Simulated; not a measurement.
## Electronic structure of AsH3OS in real space

| atom | x (Å) | y (Å) | z (Å) |
| --- | --- | --- | --- |
| S | -1.2053 | -0.9527 | -1.1908 |
| O | -0.2728 | -0.5944 | 0.1405 |
| As | 0.7472 | 0.9226 | 0.2365 |
| H | -2.2854 | -0.1935 | -0.8969 |
| H | 1.2147 | 0.9450 | -1.2238 |
| H | -0.3699 | 1.9269 | -0.0861 |

Computed with RKS B3LYP/def2-TZVP.

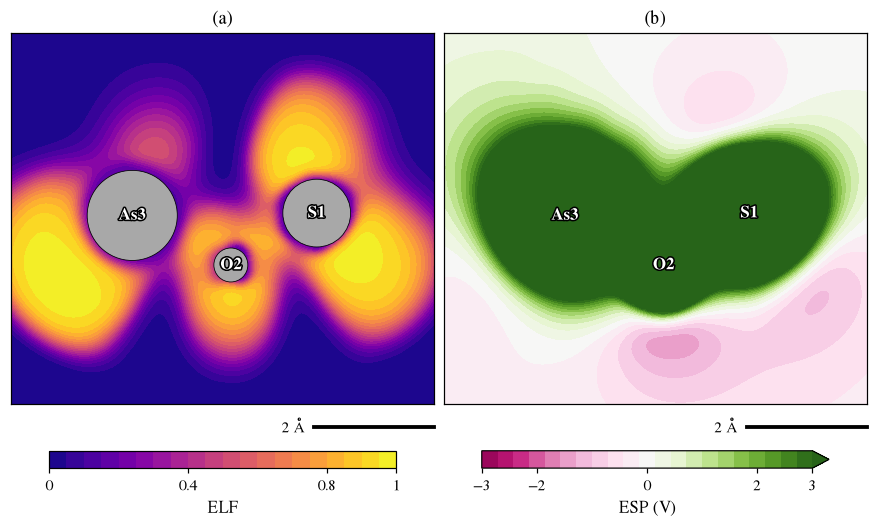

Figure 1. (a) ELF; (b) molecular electrostatic potential on the plane of atoms S1, O2 and As3. Grey discs cover the atomic cores in the ELF map.

Question: Interpret the plot.

Answer: The plane passes through S, O and As nuclei.
S–O (1.66 Å): the ELF peaks at about 0.80 between the atoms: a polar covalent bond.
As–O (1.83 Å): the ELF peaks at about 0.80 between the atoms (a shared but strongly polarised pair).
The ELF also peaks beside O2 and S1, away from the bonds: lone-pair regions.
In this plane, outside the dense part of the molecule, the potential is most negative (−1.5 V) near O2.

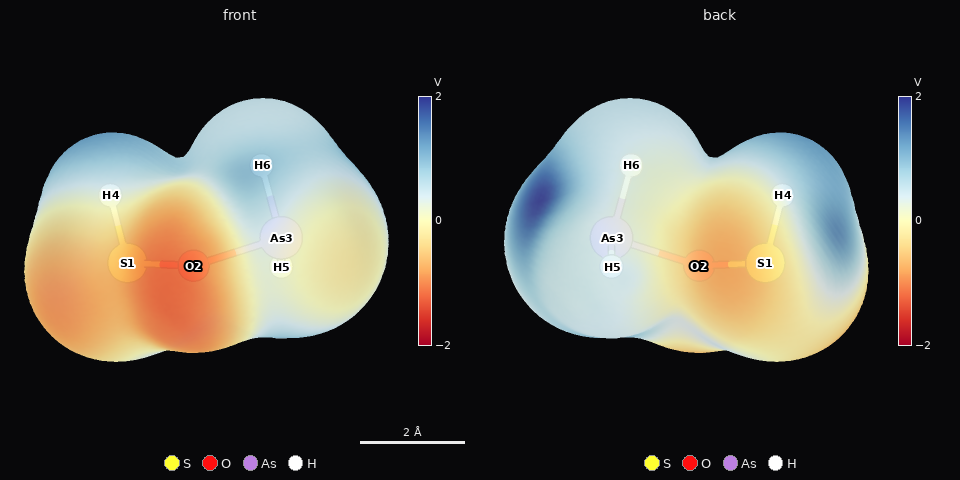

Figure 2. The molecular electrostatic potential painted on the density surface at 0.002 e/bohr³, seen from the front and from behind; the colour scale runs from red (negative) to blue (positive).

Question: Which sites attract a positive test charge, and which a negative one?

Answer: A positive charge is drawn to the negative regions and a negative charge to the positive ones. The most negative region (about −1.2 V, or −28 kcal/mol for a unit charge) lies over O2, the most positive (about +1.9 V, or +44 kcal/mol for a unit charge) over As3. O2 is a likely acceptor of a hydrogen bond.

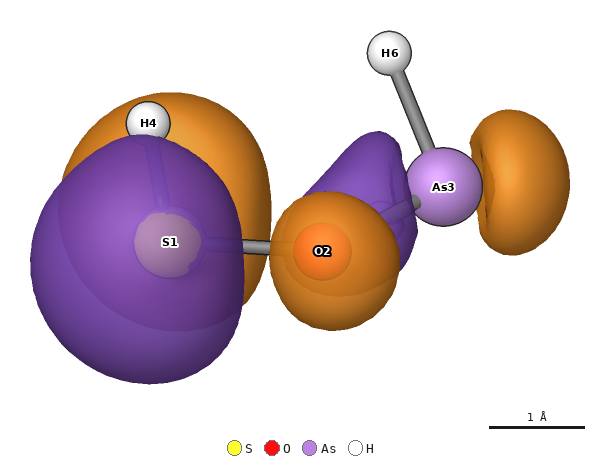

Figure 3. The HOMO at ±0.1 Å⁻³ᐟ² (orange and purple are the two phases), seen at a tilt.

Question: Describe this orbital and give its energy.

Answer: Its weight (Hirshfeld) is mainly on S1 (about 75 %), O2 (about 15 %) and As3 (about 10 %); largely a lone pair of S1. Its energy is −6.50 eV.

Timing: the B3LYP/def2-TZVP relaxation behind this (6 atoms in its input) took 21 s of wall time on 2 threads of Intel Xeon Platinum 8488C (Sapphire Rapids), with a peak memory of 0.29 GiB. Launch command: `dft run input.yaml --threads 2 --pin off --max-ram 3072MiB --backend cpu --events-out ev --progress --plain --runs-dir out`. The host was shared, and the program was a development build.
